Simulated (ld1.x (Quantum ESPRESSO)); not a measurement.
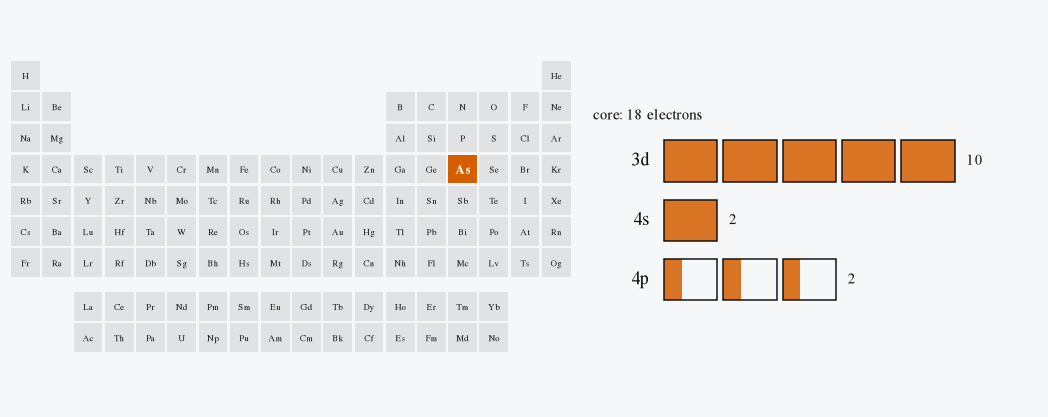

Left, the place of arsenic in the periodic table; right, the valence shells of the reference configuration: a box for each of the 2l + 1 orbitals, shaded by the share of the shell that is filled, with the electron count at the right.

**Pseudopotential generation for As (part 1 of 2)**

Arsenic (As, Z = 33), core [Ar], reference valence 3d10 4s2 4p2 (an ion of charge +1), valence charge 15. Computed at this level: TM potential, PBE, fully relativistic, made with ld1.x (Quantum ESPRESSO) 7.5.

The input:
```
 &input
   title='As', zed=33., rel=2, dft='PBE', iswitch=3,
   config='[Ar] 3d10 4s2 4p2', rel_dist='average',
   nld=5, rlderiv=1.90, eminld=-6.0, emaxld=5.0, deld=0.02
 /
 &inputp
   pseudotype=2, tm=.true., lloc=-1, rcloc=1.15,
   nlcc=.true.,
   file_pseudopw='As.UPF', file_wfcaegen='ae.wfc', file_wfcncgen='nc.wfc', file_beta='beta', file_chi='chi'
 /
3
4S  1  0   2.00   0.00  1.75  1.75  0.0
4P  2  1   2.00   0.00  1.35  1.35  0.0
3D  3  2  10.00   0.00  1.00  1.00  0.0
 &test
   configts(1)='3d10 4s2 4p2'
 /
```

Input of the test run:
```
 &input
   title='As', zed=33., rel=2, dft='PBE', iswitch=2,
   config='[Ar] 3d10 4s2 4p2', rel_dist='average'
 /
 &test
   file_pseudo='As.UPF', nconf=8,
   configts(1)='3d10 4s2 4p2',
   configts(2)='3d10 4s2 4p3',
   configts(3)='3d10 4s2 4p1',
   configts(4)='3d10 4s2 4p0',
   configts(5)='3d9 4s2 4p4',
   configts(6)='3d9 4s2 4p3',
   configts(7)='3d10 4s1 4p3',
   configts(8)='3d10 4s1 4p0'
 /
```

Hardware: 1 CPU thread, shared host.

Run as:
```bash
ld1.x < As.in > As.out
```

The program's output:
```
     Program LD1 v.7.5
     --------------------------- All-electron run ----------------------------

     As
     dirac relativistic calculation

     atomic number is 33.00
     dft =PBE   lsd =0 sic =0 latt =0  beta=0.20 tr2=1.0E-14
     Exchange-correlation= PBE
                           (   1   4   3   4   0   0   0)
     mesh =1209 r(mesh) =  99.83237 a.u. xmin = -7.00 dx = 0.01250
     1 Ry =  13.60569312 eV, c = 137.03599908

     n l j   nl                  e(Ry)          e(Ha)          e(eV)
     Spin orbit split results
     1 0 0.5 1S 1( 2.00)      -861.8241      -430.9121    -11725.7147
     2 0 0.5 2S 1( 2.00)      -109.9481       -54.9741     -1495.9205
     2 1 0.5 2P 1( 2.00)       -98.3058       -49.1529     -1337.5188
     2 1 1.5 2P 1( 4.00)       -95.6184       -47.8092     -1300.9545
     3 0 0.5 3S 1( 2.00)       -14.7004        -7.3502      -200.0094
     3 1 0.5 3P 1( 2.00)       -10.7893        -5.3946      -146.7952
     3 1 1.5 3P 1( 4.00)       -10.4201        -5.2100      -141.7720
     3 2 1.5 3D 1( 4.00)        -3.7353        -1.8677       -50.8220
     3 2 2.5 3D 1( 6.00)        -3.6817        -1.8409       -50.0926
     4 0 0.5 4S 1( 2.00)        -1.7162        -0.8581       -23.3507
     4 1 0.5 4P 1( 0.67)        -0.9969        -0.4985       -13.5639
     4 1 1.5 4P 1( 1.33)        -0.9724        -0.4862       -13.2295
     Averaged results
     1 0     1S 1( 2.00)      -861.8241      -430.9121    -11725.7147
     2 0     2S 1( 2.00)      -109.9481       -54.9741     -1495.9205
     2 1     2P 1( 6.00)       -96.5142       -48.2571     -1313.1426
     3 0     3S 1( 2.00)       -14.7004        -7.3502      -200.0094
     3 1     3P 1( 6.00)       -10.5431        -5.2716      -143.4464
     3 2     3D 1(10.00)        -3.7032        -1.8516       -50.3843
     4 0     4S 1( 2.00)        -1.7162        -0.8581       -23.3507
     4 1     4P 1( 2.00)        -0.9805        -0.4903       -13.3410

     final scf error:  9.2E-15 reached in  33 iterations

     Etot =   -4521.187465 Ry,   -2260.593733 Ha,  -61513.889206 eV

     Ekin =    4623.241783 Ry,    2311.620891 Ha,   62902.408927 eV
     Encl =  -10891.226631 Ry,   -5445.613315 Ha, -148182.687268 eV
     Eh   =    1913.675912 Ry,     956.837956 Ha,   26036.887193 eV
     Exc  =    -166.878529 Ry,     -83.439265 Ha,   -2270.498057 eV

     normalization and overlap integrals

     s(1S/1S) =  1.000000  <r> =   0.0455  <r2> =    0.0028  r(max) =   0.0296
     s(2S/2S) =  1.000000  <r> =   0.2025  <r2> =    0.0484  r(max) =   0.1701
     s(2P/2P) =  1.000000  <r> =   0.1746  <r2> =    0.0375  r(max) =   0.1341
     s(2P/2P) =  1.000000  <r> =   0.1783  <r2> =    0.0389  r(max) =   0.1375
     s(3S/3S) =  1.000000  <r> =   0.5981  <r2> =    0.4124  r(max) =   0.5239
     s(3P/3P) =  1.000000  <r> =   0.6099  <r2> =    0.4374  r(max) =   0.5174
     s(3P/3P) =  1.000000  <r> =   0.6205  <r2> =    0.4526  r(max) =   0.5239
     s(3D/3D) =  1.000000  <r> =   0.6745  <r2> =    0.5749  r(max) =   0.4740
     s(3D/3D) =  1.000000  <r> =   0.6792  <r2> =    0.5831  r(max) =   0.4800
     s(4S/4S) =  1.000000  <r> =   1.8751  <r2> =    4.0219  r(max) =   1.5936
     s(4P/4P) =  1.000000  <r> =   2.2879  <r2> =    6.0733  r(max) =   1.8748
     s(4P/4P) =  1.000000  <r> =   2.3258  <r2> =    6.2742  r(max) =   1.9222

     ------------------------ End of All-electron run ------------------------

     --------------------- Generating NC pseudopotential ---------------------

      Generating local potential from pseudized AE potential:
      Matching radius rcloc =   1.1500

      Local pseudo, rcloc= 1.137 Estimated cut-off energy=    18.69 Ry

      Computing core charge for nlcc:

       r > 0.28 : true rho core
       r < 0.28 : rho core = a sin(br)/r    a=  97.75  b=   8.89

      Integrated core pseudo-charge :  11.71

     Fully relativistic calculation: |psi|^2

     Wfc 4S LC norm =  0.99991436 SC norm =  0.00008046 missing  0.00000518

     Wfc 4P LC norm =  0.99994217 SC norm =  0.00005740 missing  0.00000043

     Wfc 4P LC norm =  0.99994385 SC norm =  0.00004689 missing  0.00000926

     Wfc 3D LC norm =  0.99954430 SC norm =  0.00045567 missing  0.00000003

     Wfc 3D LC norm =  0.99954890 SC norm =  0.00045076 missing  0.00000034

      Wfc   4S  rcut= 1.739  Using Troullier-Martins method

      Wfc   4P  rcut= 1.355  Using Troullier-Martins method

      Wfc   4P  rcut= 1.355  Using Troullier-Martins method

      Wfc   3D  rcut= 1.003  Using Troullier-Martins method

      Wfc   3D  rcut= 1.003  Using Troullier-Martins method

     ------------------- End of pseudopotential generation -------------------

     --------------------------- All-electron run ----------------------------

     As
     dirac relativistic calculation

     atomic number is 33.00
     dft =PBE   lsd =0 sic =0 latt =0  beta=0.20 tr2=1.0E-14
     Exchange-correlation= PBE
                           (   1   4   3   4   0   0   0)
     mesh =1209 r(mesh) =  99.83237 a.u. xmin = -7.00 dx = 0.01250
     1 Ry =  13.60569312 eV, c = 137.03599908

     n l j   nl                  e(Ry)          e(Ha)          e(eV)
     Spin orbit split results
     1 0 0.5 1S 1( 2.00)      -861.8241      -430.9121    -11725.7147
     2 0 0.5 2S 1( 2.00)      -109.9481       -54.9741     -1495.9205
     2 1 0.5 2P 1( 2.00)       -98.3058       -49.1529     -1337.5188
     2 1 1.5 2P 1( 4.00)       -95.6184       -47.8092     -1300.9545
     3 0 0.5 3S 1( 2.00)       -14.7004        -7.3502      -200.0094
     3 1 0.5 3P 1( 2.00)       -10.7893        -5.3946      -146.7952
     3 1 1.5 3P 1( 4.00)       -10.4201        -5.2100      -141.7720
     3 2 1.5 3D 1( 4.00)        -3.7353        -1.8677       -50.8220
     3 2 2.5 3D 1( 6.00)        -3.6817        -1.8409       -50.0926
     4 0 0.5 4S 1( 2.00)        -1.7162        -0.8581       -23.3507
     4 1 0.5 4P 1( 0.67)        -0.9969        -0.4985       -13.5639
     4 1 1.5 4P 1( 1.33)        -0.9724        -0.4862       -13.2295
     Averaged results
     1 0     1S 1( 2.00)      -861.8241      -430.9121    -11725.7147
     2 0     2S 1( 2.00)      -109.9481       -54.9741     -1495.9205
     2 1     2P 1( 6.00)       -96.5142       -48.2571     -1313.1426
     3 0     3S 1( 2.00)       -14.7004        -7.3502      -200.0094
     3 1     3P 1( 6.00)       -10.5431        -5.2716      -143.4464
     3 2     3D 1(10.00)        -3.7032        -1.8516       -50.3843
     4 0     4S 1( 2.00)        -1.7162        -0.8581       -23.3507
     4 1     4P 1( 2.00)        -0.9805        -0.4903       -13.3410

     final scf error:  9.2E-15 reached in  33 iterations

     Etot =   -4521.187465 Ry,   -2260.593733 Ha,  -61513.889206 eV

     Ekin =    4623.241783 Ry,    2311.620891 Ha,   62902.408927 eV
     Encl =  -10891.226631 Ry,   -5445.613315 Ha, -148182.687268 eV
     Eh   =    1913.675912 Ry,     956.837956 Ha,   26036.887193 eV
     Exc  =    -166.878529 Ry,     -83.439265 Ha,   -2270.498057 eV

     normalization and overlap integrals

     s(1S/1S) =  1.000000  <r> =   0.0455  <r2> =    0.0028  r(max) =   0.0296
     s(2S/2S) =  1.000000  <r> =   0.2025  <r2> =    0.0484  r(max) =   0.1701
     s(2P/2P) =  1.000000  <r> =   0.1746  <r2> =    0.0375  r(max) =   0.1341
     s(2P/2P) =  1.000000  <r> =   0.1783  <r2> =    0.0389  r(max) =   0.1375
     s(3S/3S) =  1.000000  <r> =   0.5981  <r2> =    0.4124  r(max) =   0.5239
     s(3P/3P) =  1.000000  <r> =   0.6099  <r2> =    0.4374  r(max) =   0.5174
     s(3P/3P) =  1.000000  <r> =   0.6205  <r2> =    0.4526  r(max) =   0.5239
     s(3D/3D) =  1.000000  <r> =   0.6745  <r2> =    0.5749  r(max) =   0.4740
     s(3D/3D) =  1.000000  <r> =   0.6792  <r2> =    0.5831  r(max) =   0.4800
     s(4S/4S) =  1.000000  <r> =   1.8751  <r2> =    4.0219  r(max) =   1.5936
     s(4P/4P) =  1.000000  <r> =   2.2879  <r2> =    6.0733  r(max) =   1.8748
     s(4P/4P) =  1.000000  <r> =   2.3258  <r2> =    6.2742  r(max) =   1.9222

     ------------------------ End of All-electron run ------------------------

     Computing logarithmic derivative in   1.91030
     Computing logarithmic derivative in   1.91030
     Computing the partial wave expansion
     R is outside the sphere for l=    0 j= 0.50
     R is outside the sphere for l=    1 j= 0.50
     R is outside the sphere for l=    1 j= 1.50
     R is outside the sphere for l=    2 j= 1.50
     R is outside the sphere for l=    2 j= 2.50

     ---------------------- Testing the pseudopotential ----------------------

     As
     dirac relativistic calculation

     atomic number is 33.00   valence charge is 15.00
     dft =PBE   lsd =0 sic =0 latt =0  beta=0.20 tr2=1.0E-14
     mesh =1209 r(mesh) =  99.83237 xmin = -7.00 dx = 0.01250

     n l  j  nl             e AE (Ry)       e PS (Ry)    De AE-PS (Ry)
     3 2 1.5 3D   1( 4.00)       -3.73534       -3.73533       -0.00001
     3 2 2.5 3D   1( 6.00)       -3.68174       -3.68180        0.00007
     1 0 0.5 4S   1( 2.00)       -1.71625       -1.71625        0.00001
     2 1 0.5 4P   1( 0.67)       -0.99693       -0.99689       -0.00004
     2 1 1.5 4P   1( 1.33)       -0.97235       -0.97235       -0.00000

     eps = 4.9E-15  iter = 11

     Etot =   -4521.187465 Ry,   -2260.593733 Ha,  -61513.889206 eV
     Etotps =  -258.452420 Ry,    -129.226210 Ha,   -3516.424316 eV

     Ekin =     279.012804 Ry,     139.506402 Ha,    3796.162587 eV
     Encl =    -500.319984 Ry,    -250.159992 Ha,   -6807.200165 eV
     Ehrt =     182.383904 Ry,      91.191952 Ha,    2481.459423 eV
     Ecxc =     -72.923326 Ry,     -36.461663 Ha,    -992.172389 eV
     (Ecc =     -37.767648 Ry,     -18.883824 Ha,    -513.855024 eV)
     Epseu=    -146.605818 Ry,     -73.302909 Ha,   -1994.673772 eV

     ---------------------- End of pseudopotential test ----------------------
```

Output of the test run (extracts):
```
     ---------------------- Testing the pseudopotential ----------------------

     As
     dirac relativistic calculation

     atomic number is 33.00   valence charge is 15.00
     dft =PBE   lsd =0 sic =0 latt =0  beta=0.20 tr2=1.0E-14
     mesh =1209 r(mesh) =  99.83237 xmin = -7.00 dx = 0.01250

     n l  j  nl             e AE (Ry)       e PS (Ry)    De AE-PS (Ry)
     3 2 1.5 3D   1( 4.00)       -3.73534       -3.73533       -0.00001
     3 2 2.5 3D   1( 6.00)       -3.68174       -3.68180        0.00007
     1 0 0.5 4S   1( 2.00)       -1.71625       -1.71625        0.00001
     2 1 0.5 4P   1( 0.67)       -0.99693       -0.99689       -0.00004
     2 1 1.5 4P   1( 1.33)       -0.97235       -0.97235       -0.00000

     eps = 4.7E-15  iter = 11

     Etot =   -4521.187465 Ry,   -2260.593733 Ha,  -61513.889206 eV
     Etotps =  -258.452420 Ry,    -129.226210 Ha,   -3516.424316 eV

     Ekin =     279.012804 Ry,     139.506402 Ha,    3796.162587 eV
     Encl =    -500.319984 Ry,    -250.159992 Ha,   -6807.200166 eV
     Ehrt =     182.383904 Ry,      91.191952 Ha,    2481.459424 eV
     Ecxc =     -72.923326 Ry,     -36.461663 Ha,    -992.172389 eV
     (Ecc =     -37.767648 Ry,     -18.883824 Ha,    -513.855024 eV)
     Epseu=    -146.605818 Ry,     -73.302909 Ha,   -1994.673772 eV

     ---------------------- End of pseudopotential test ----------------------

     ---------------------- Testing the pseudopotential ----------------------

     As
     dirac relativistic calculation

     atomic number is 33.00   valence charge is 15.00
     dft =PBE   lsd =0 sic =0 latt =0  beta=0.20 tr2=1.0E-14
     mesh =1209 r(mesh) =  99.83237 xmin = -7.00 dx = 0.01250

     n l  j  nl             e AE (Ry)       e PS (Ry)    De AE-PS (Ry)
     3 2 1.5 3D   1( 4.00)       -3.01846       -3.02258        0.00411
     3 2 2.5 3D   1( 6.00)       -2.96492       -2.96908        0.00417
     1 0 0.5 4S   1( 2.00)       -1.06502       -1.06551        0.00049
     2 1 0.5 4P   1( 1.00)       -0.39533       -0.39568        0.00035
     2 1 1.5 4P   1( 2.00)       -0.37529       -0.37567        0.00038

     eps = 1.3E-15  iter = 14

     Etot =   -4521.860129 Ry,   -2260.930064 Ha,  -61523.041255 eV
     Etotps =  -259.125292 Ry,    -129.562646 Ha,   -3525.579204 eV
     dEtot_ae =      -0.672663 Ry
     dEtot_ps =      -0.672872 Ry,   Delta E=       0.000209 Ry

     Ekin =     279.281870 Ry,     139.640935 Ha,    3799.823417 eV
     Encl =    -511.017080 Ry,    -255.508540 Ha,   -6952.741571 eV
     Ehrt =     192.457793 Ry,      96.228896 Ha,    2618.521669 eV
     Ecxc =     -73.427467 Ry,     -36.713734 Ha,    -999.031589 eV
     (Ecc =     -37.767648 Ry,     -18.883824 Ha,    -513.855024 eV)
     Epseu=    -146.420407 Ry,     -73.210204 Ha,   -1992.151131 eV

     ---------------------- End of pseudopotential test ----------------------

     ---------------------- Testing the pseudopotential ----------------------

     As
     dirac relativistic calculation

     atomic number is 33.00   valence charge is 15.00
     dft =PBE   lsd =0 sic =0 latt =0  beta=0.20 tr2=1.0E-14
     mesh =1209 r(mesh) =  99.83237 xmin = -7.00 dx = 0.01250

     n l  j  nl             e AE (Ry)       e PS (Ry)    De AE-PS (Ry)
     3 2 1.5 3D   1( 4.00)       -4.58353       -4.57905       -0.00448
     3 2 2.5 3D   1( 6.00)       -4.52978       -4.52542       -0.00436
     1 0 0.5 4S   1( 2.00)       -2.45793       -2.45761       -0.00033
     2 1 0.5 4P   1( 0.33)       -1.68584       -1.68573       -0.00011
     2 1 1.5 4P   1( 0.67)       -1.65636       -1.65633       -0.00003

     eps = 1.3E-16  iter =  9

     Etot =   -4519.870229 Ry,   -2259.935115 Ha,  -61495.967297 eV
     Etotps =  -257.135323 Ry,    -128.567662 Ha,   -3498.504301 eV
     dEtot_ae =       1.317236 Ry
     dEtot_ps =       1.317097 Ry,   Delta E=       0.000139 Ry

     Ekin =     278.714751 Ry,     139.357375 Ha,    3792.107366 eV
     Encl =    -487.630444 Ry,    -243.815222 Ha,   -6634.550172 eV
     Ehrt =     171.258872 Ry,      85.629436 Ha,    2330.095651 eV
     Ecxc =     -72.337344 Ry,     -36.168672 Ha,    -984.199710 eV
     (Ecc =     -37.767648 Ry,     -18.883824 Ha,    -513.855024 eV)
     Epseu=    -147.141158 Ry,     -73.570579 Ha,   -2001.957436 eV

     ---------------------- End of pseudopotential test ----------------------

     ---------------------- Testing the pseudopotential ----------------------

     As
     dirac relativistic calculation

     atomic number is 33.00   valence charge is 15.00
     dft =PBE   lsd =0 sic =0 latt =0  beta=0.20 tr2=1.0E-14
     mesh =1209 r(mesh) =  99.83237 xmin = -7.00 dx = 0.01250

     n l  j  nl             e AE (Ry)       e PS (Ry)    De AE-PS (Ry)
     3 2 1.5 3D   1( 4.00)       -5.53752       -5.53396       -0.00355
     3 2 2.5 3D   1( 6.00)       -5.48354       -5.48015       -0.00338
     1 0 0.5 4S   1( 2.00)       -3.26514       -3.26668        0.00155
     2 1 0.5 4P   1( 0.00)       -2.43932       -2.44208        0.00275
     2 1 1.5 4P   1( 0.00)       -2.40455       -2.40758        0.00303

     eps = 1.7E-16  iter =  9

     Etot =   -4517.833732 Ry,   -2258.916866 Ha,  -61468.259342 eV
     Etotps =  -255.097834 Ry,    -127.548917 Ha,   -3470.782844 eV
     dEtot_ae =       3.353733 Ry
     dEtot_ps =       3.354586 Ry,   Delta E=      -0.000853 Ry

     Ekin =     278.490049 Ry,     139.245024 Ha,    3789.050144 eV
     Encl =    -473.222505 Ry,    -236.611253 Ha,   -6438.520187 eV
     Ehrt =     159.527359 Ry,      79.763679 Ha,    2170.480285 eV
     Ecxc =     -71.701625 Ry,     -35.850812 Ha,    -975.550304 eV
     (Ecc =     -37.767648 Ry,     -18.883824 Ha,    -513.855024 eV)
     Epseu=    -148.191111 Ry,     -74.095556 Ha,   -2016.242783 eV

     ---------------------- End of pseudopotential test ----------------------

     ---------------------- Testing the pseudopotential ----------------------

     As
     dirac relativistic calculation

     atomic number is 33.00   valence charge is 15.00
     dft =PBE   lsd =0 sic =0 latt =0  beta=0.20 tr2=1.0E-14
     mesh =1209 r(mesh) =  99.83237 xmin = -7.00 dx = 0.01250

     n l  j  nl             e AE (Ry)       e PS (Ry)    De AE-PS (Ry)
     3 2 1.5 3D   1( 3.60)       -3.80484       -3.85813        0.05329  !
     3 2 2.5 3D   1( 5.40)       -3.74801       -3.80106        0.05305  !
     1 0 0.5 4S   1( 2.00)       -1.23093       -1.21478       -0.01615  !
     2 1 0.5 4P   1( 1.33)       -0.49210       -0.48731       -0.00480
     2 1 1.5 4P   1( 2.67)       -0.46688       -0.46318       -0.00370

     eps = 2.4E-15  iter = 23

     Etot =   -4518.913695 Ry,   -2259.456848 Ha,  -61482.952987 eV
     Etotps =  -256.143190 Ry,    -128.071595 Ha,   -3485.005636 eV
     dEtot_ae =       2.273770 Ry
     dEtot_ps =       2.309230 Ry,   Delta E=      -0.035460 Ry

     Ekin =     265.663338 Ry,     132.831669 Ha,    3614.533846 eV
     Encl =    -496.168215 Ry,    -248.084107 Ha,   -6750.712467 eV
     Ehrt =     183.781040 Ry,      91.890520 Ha,    2500.468433 eV
     Ecxc =     -72.010620 Ry,     -36.005310 Ha,    -979.754402 eV
     (Ecc =     -37.767648 Ry,     -18.883824 Ha,    -513.855024 eV)
     Epseu=    -137.408732 Ry,     -68.704366 Ha,   -1869.541046 eV

     ---------------------- End of pseudopotential test ----------------------

     ---------------------- Testing the pseudopotential ----------------------

     As
     dirac relativistic calculation

     atomic number is 33.00   valence charge is 15.00
     dft =PBE   lsd =0 sic =0 latt =0  beta=0.20 tr2=1.0E-14
     mesh =1209 r(mesh) =  99.83237 xmin = -7.00 dx = 0.01250

     n l  j  nl             e AE (Ry)       e PS (Ry)    De AE-PS (Ry)
     3 2 1.5 3D   1( 3.60)       -4.56298       -0.18312       -4.37986  !
     3 2 2.5 3D   1( 5.40)       -4.50607       -0.17798       -4.32810  !
     1 0 0.5 4S   1( 2.00)       -1.92202       -0.57661       -1.34541  !
     2 1 0.5 4P   1( 1.00)       -1.13850       -0.75480       -0.38370  !
     2 1 1.5 4P   1( 2.00)       -1.10876       -0.73617       -0.37259  !

     eps = 1.5E-15  iter = 35

     Etot =   -4518.124701 Ry,   -2259.062350 Ha,  -61472.218172 eV
     Etotps =   -42.768314 Ry,     -21.384157 Ha,    -581.892556 eV
     dEtot_ae =       3.062764 Ry
     dEtot_ps =     215.684106 Ry,   Delta E=    -212.621342 Ry

     Ekin =      -5.000666 Ry,      -2.500333 Ha,     -68.037532 eV
     Encl =       0.000000 Ry,       0.000000 Ha,       0.000000 eV
     Ehrt =       0.000000 Ry,       0.000000 Ha,       0.000000 eV
     Ecxc =     -37.767648 Ry,     -18.883824 Ha,    -513.855024 eV
     (Ecc =     -37.767648 Ry,     -18.883824 Ha,    -513.855024 eV)

     ---------------------- End of pseudopotential test ----------------------
```

(Continued in part 2.) Outcome of the run: generated, with a ghost state.

The calculation behind this took 2.3 s (wall time) on one thread (processor not recorded).
